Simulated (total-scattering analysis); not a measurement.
# Amorphous Ta₂O₅: partial g(r) and coordination numbers

The sample is amorphous Ta₂O₅ at 300 K, 63 atoms in a periodic box. The method: ab initio molecular dynamics, DFT, PBE, plane waves, PAW, Langevin thermostat, no spin, fixed volume, run in the unnamed code. The density is 7.20 g/cm³, the mean pressure 0.8 GPa. All curves are averages over 1.7 ps. Such a short run of a small cell gives bond lengths well, but not slow rearrangements or the number of rare bonds. How it was made: atoms packed at random with minimum distances, then run at 3000, 1860 and 990 K in turn at this level with a cheaper basis. A quench of picoseconds leaves more of the melt's disorder than a real glass has.

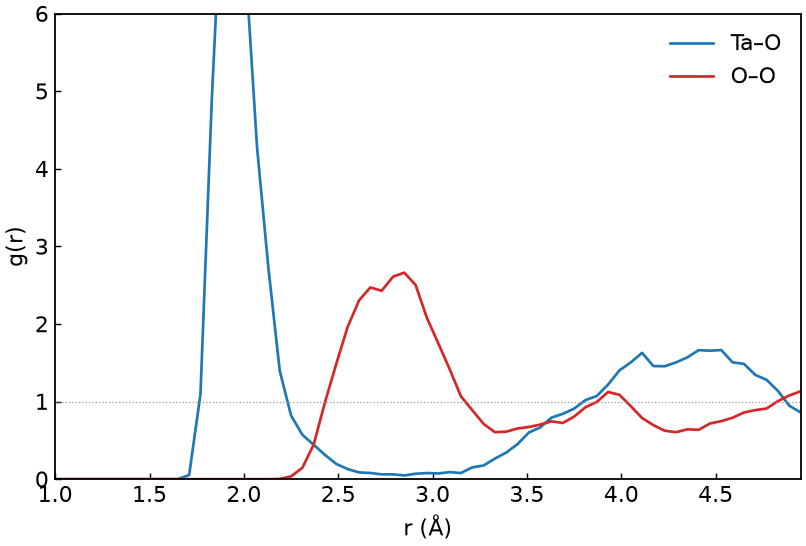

The first peak of Ta–O runs out of the frame, up to g = 7.9. The Ta–O curve has its first peak at 1.91 Å and its first minimum at 2.82 Å. Counting up to there gives 5.76 O atoms around each Ta. The count from the other side follows from the composition: 5.76 × 0.286/0.714 = 2.30 Ta around each O. Ta–Ta is left out. O–O pairs mostly aren't bonded: their first peak is the distance between second neighbours. Where g is still large at the end of a shell, the count depends much on where that end is set.

```
pair a–b  first peak (Å)  end of the first shell (Å)  g there  b around a  a around b
    Ta–O            1.91                        2.82     0.06        5.76        2.30
     O–O            2.83                        3.42     0.63        8.52        8.52
```

Values given without a source come from calculations.

Measured cost: 5.9 min on 1 × NVIDIA GB200 (shared by up to 3 runs) with 16 threads of Arm Neoverse V2, shared host (unnamed code, dynamics of 1500 steps, PBE, Ta2O5, 63 atoms, k-mesh 1×1×1, cutoff 420 eV).
